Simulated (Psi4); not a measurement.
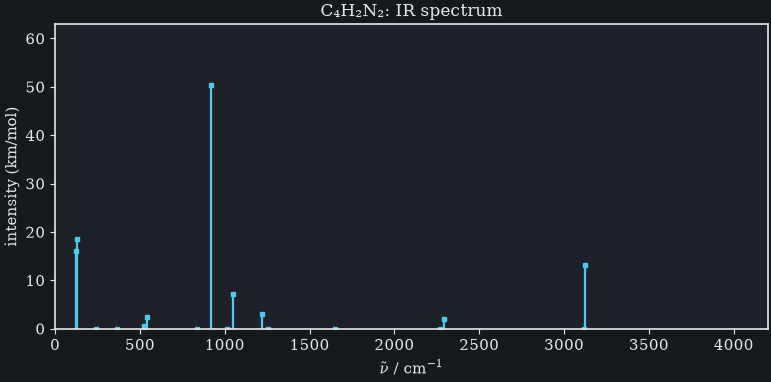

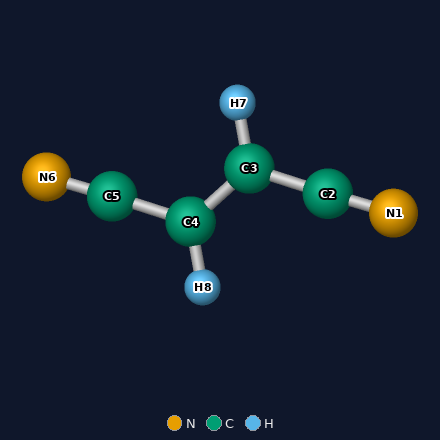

Infrared spectrum of C₄H₂N₂ (fumaronitrile), SMILES N#C/C=C/C#N. Unscaled harmonic wavenumbers and double-harmonic intensities, SVWN-RPA/aug-cc-pVDZ with Psi4 1.11, at a geometry relaxed at this level, isolated molecule.

> Which is the highest mode?

3121.6 cm⁻¹ (13.1 km/mol).

> Which lines are the most intense?

920.5 cm⁻¹ (50.3 km/mol), 130.7 cm⁻¹ (18.6 km/mol) and 124.2 cm⁻¹ (16.1 km/mol).

> List the modes.

| cm⁻¹ | km/mol |
| --- | --- |
| 124.2 | 16.1 |
| 130.7 | 18.6 |
| 241.9 | 0.0 |
| 367.7 | 0.0 |
| 523.4 | 0.5 |
| 530.0 | 0.0 |
| 543.6 | 2.3 |
| 839.0 | 0.0 |
| 920.5 | 50.3 |
| 1014.9 | 0.0 |
| 1047.4 | 7.1 |
| 1220.6 | 3.1 |
| 1251.9 | 0.0 |
| 1647.5 | 0.0 |
| 2270.7 | 0.0 |
| 2292.9 | 2.1 |
| 3115.5 | 0.0 |
| 3121.6 | 13.1 |

Caveats: double-zeta basis.

Run time: the Psi4 run behind this (8 atoms in its input) took 5.6 min of wall time on one thread of Intel Xeon 6975P-C (Granite Rapids). Command: `psi4 -i job.inp -o job.out -n 1`. The host was shared with other jobs, which can slow a run.
